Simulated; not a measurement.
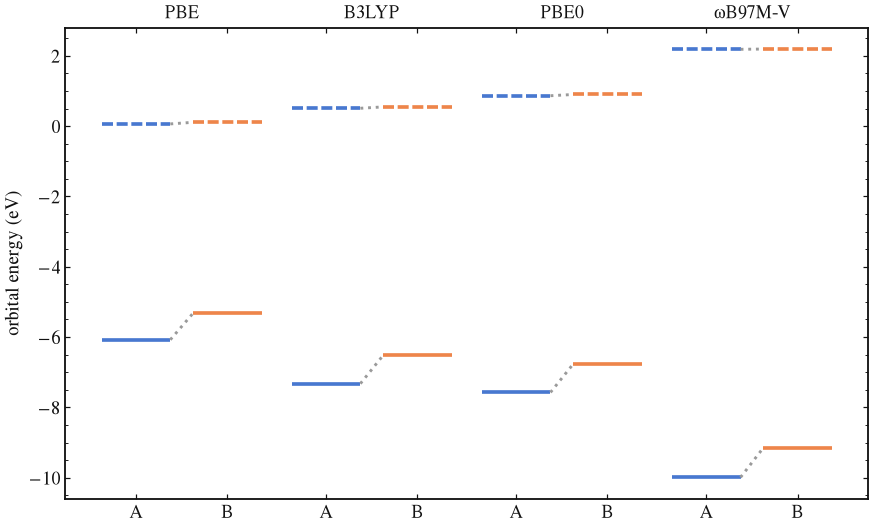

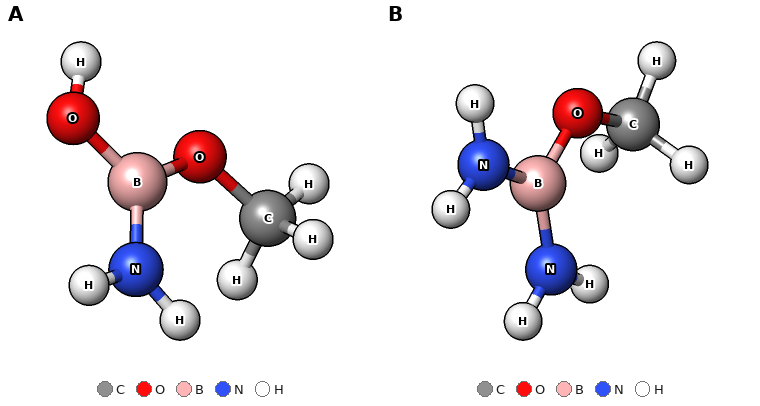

One change: A, CH₆BNO₂ (SMILES COB(N)O), becomes B, CH₇BN₂O (SMILES COB(N)N). OH on B is replaced by NH₂. HOMO (solid) and LUMO (dashed) computed in def2-TZVPP at PBE0-D4/def2-TZVP geometries, both minima by their frequencies, gas phase. Empty levels above zero depend strongly on the basis.

What does the change do to HOMO and LUMO?

Answer. PBE: the HOMO rises by 0.76 eV, the LUMO rises by 0.05 eV, and the separation goes from 6.14 to 5.43 eV. B3LYP: the HOMO rises by 0.81 eV, the LUMO rises by 0.04 eV, and the separation goes from 7.83 to 7.06 eV. PBE0: the HOMO rises by 0.81 eV, the LUMO rises by 0.04 eV, and the separation goes from 8.44 to 7.66 eV. ωB97M-V: the HOMO rises by 0.84 eV, the LUMO hardly moves, and the separation goes from 12.17 to 11.34 eV.

Do the functionals agree on the effect?

Answer. They agree on the direction for both levels; the HOMO shift lies between 0.76 and 0.84 eV and the LUMO shift between 0.01 and 0.05 eV, while the separations themselves differ by up to 6.0 eV between functionals.

Caveats: one conformer of each flexible molecule.
